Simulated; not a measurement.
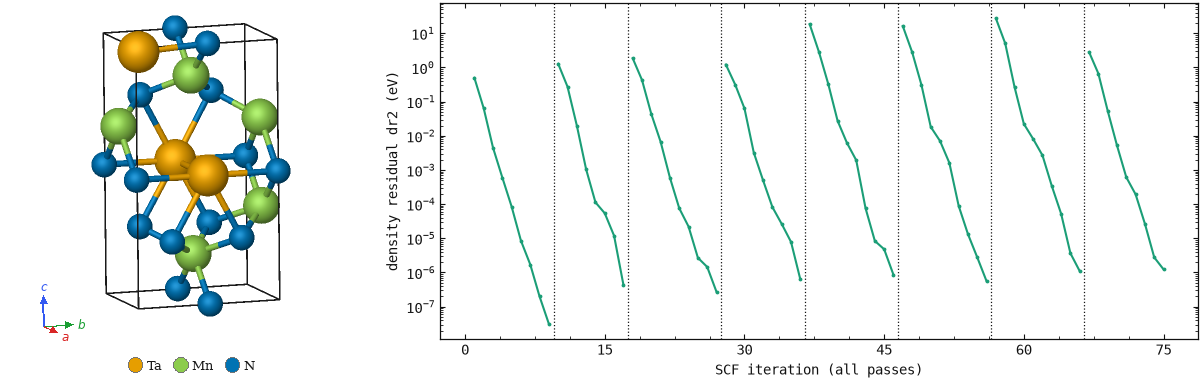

Beside the plot: the structure.

The plot shows the SCF iterations of a calculation: density residual dr2. Each stretch between dotted lines is the SCF of one geometry step of a relaxation. The starting density is a sum of atomic densities corrected by a trained network.

- system: TaMn₂N₃ (P1, 12 atoms in the cell)
- method: unnamed code, DFT PBE, scalar-relativistic, plane waves, PAW; cutoff 420 eV, 8×4×4 k-mesh, Gaussian smearing of 0.2 eV, no spin polarisation

Was self-consistency reached?

Answer. It was still iterating, at step 75, when the time limit ended it. There are 8 passes, of 9, 8, 10, 9, 10, 10, 10 and 9 iterations. In pass 8, the residual is still falling at the last step (down to 1.2 × 10⁻⁶).

Cost: the PBE cell relaxation behind this (12 atoms in its input) was stopped at its time limit after 9.2 min of wall time on one thread of Arm Neoverse V2, with a peak memory of 0.71 GiB. The host was shared with other jobs. The program was a development build.
